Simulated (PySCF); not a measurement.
# CH (SMILES [CH]) at UB2PLYP/cc-pVDZ

Aim: the vertical ionisation energy of CH at UB2PLYP/cc-pVDZ, from 2 runs. The job is set up through a Python script.

The calculation is run with PySCF 2.14.0.

### Step 1. The system as given

CH: 2 atoms, total charge 0, spin state doublet. SMILES: `[CH]`. The coordinates come from a GFN2-xTB relaxation.

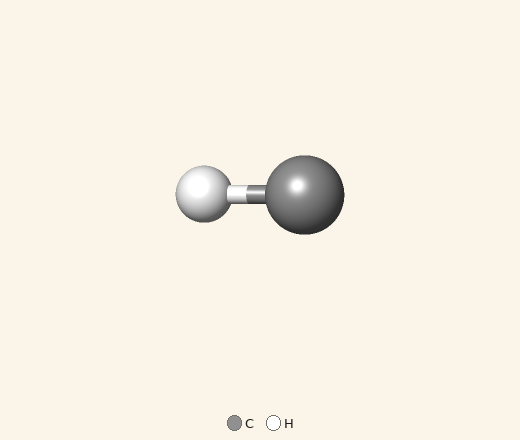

Viewed from a chosen angle; carbon grey, hydrogen white.

### Step 2. The energy at UB2PLYP/cc-pVDZ

geometry.xyz reads:

```xyz
2
CH
C      0.000000     0.000000     0.000000
H      0.000000     0.000000     1.114340
```

run.py reads:

```python
from pyscf import gto, dft, mp

mol = gto.M(
    atom='geometry.xyz',
    max_memory=1860,
    verbose=3,
    charge=0,
    spin=1,
    basis='cc-pvdz',
)

calc0 = dft.UKS(mol)
calc0.xc = '0.53*HF + 0.47*B88, 0.73*LYP'
calc0.conv_tol = 1e-10
calc0.grids.level = 5
calc0.kernel()
if not calc0.converged:
    calc0 = calc0.newton().run(calc0.mo_coeff, calc0.mo_occ)

pt = mp.MP2(calc0, frozen=1).run()
energy = calc0.e_tot + 0.27 * pt.e_corr
print('PT2 part  %.8f' % (0.27 * pt.e_corr))
print(f'total energy: {energy:.8f} hartree')
```

The run is started by

```
$ OMP_NUM_THREADS=1 python run.py
```

The log of the run:

```text
converged SCF energy = -38.4131909992573  <S^2> = 0.75385306  2S+1 = 2.0038494
E(UMP2) = -38.5122171739326  E_corr = -0.0990261746753259
E(SCS-UMP2) = -38.51994321365  E_corr = -0.106752214392753
PT2 part  -0.02673707
total energy: -38.43992807 hartree
```

Run time: 1.6 s. Hardware: 1 thread of Arm Neoverse V2, shared host; peak memory 0.17 GiB.

### Step 3. The singlet cation

job.py reads:

```python
from pyscf import gto, dft, mp

mol = gto.Mole()
mol.atom = [
    ('C', (0.000000, 0.000000, 0.000000)),
    ('H', (0.000000, 0.000000, 1.114340)),
]
mol.max_memory = 1860
mol.basis = 'cc-pvdz'
mol.verbose = 3
mol.charge = 1
mol.build()

myscf = dft.RKS(mol, xc='0.53*HF + 0.47*B88, 0.73*LYP')
myscf.conv_tol = 1e-10
myscf.grids.level = 5
myscf.kernel()
if not myscf.converged:
    myscf = myscf.newton().run(myscf.mo_coeff, myscf.mo_occ)

pt = mp.MP2(myscf, frozen=1).run()
etot = myscf.e_tot + 0.27 * pt.e_corr
print('PT2 part  %.8f' % (0.27 * pt.e_corr))
print('E = %.10f Eh' % etot)
```

The run is started by

```
$ OMP_NUM_THREADS=1 python job.py
```

The log of the run:

```text
converged SCF energy = -38.0239724807046
E(RMP2) = -38.1115106593927  E_corr = -0.0875381786881731
E(SCS-RMP2) = -38.1240686618579  E_corr = -0.100096181153359
PT2 part  -0.02363531
E = -38.0476077890 Eh
```

Run time: 1.1 s. Hardware: 1 thread of Arm Neoverse V2, shared host; peak memory 0.16 GiB.

### Step 4. Results

Level: UB2PLYP/cc-pVDZ, 1 core orbital frozen.

| quantity | value |
| --- | --- |
| doublet CH: total energy | -38.43993 Eh |
| doublet CH: dipole moment | 1.53 D |
| doublet CH: HOMO energy (SCF part's orbitals) (highest over α and β) | -8.70 eV |
| doublet CH: LUMO energy (SCF part's orbitals) (lowest over α and β) | -1.58 eV |
| doublet CH: ⟨S²⟩ | 0.754 |
| singlet cation: total energy | -38.04761 Eh |
| singlet cation: HOMO energy (SCF part's orbitals) | -21.42 eV |
| singlet cation: LUMO energy (SCF part's orbitals) | -12.42 eV |
| singlet cation: HOMO–LUMO gap (SCF part's orbitals) | 9.01 eV |
| vertical ionisation energy (to the singlet cation) | 10.676 eV |

What this shows: Removing an electron at fixed nuclei costs 10.68 eV (1030 kJ/mol). −ε(HOMO) before ionisation, 8.70 eV, is 1.97 eV below this ionisation energy.
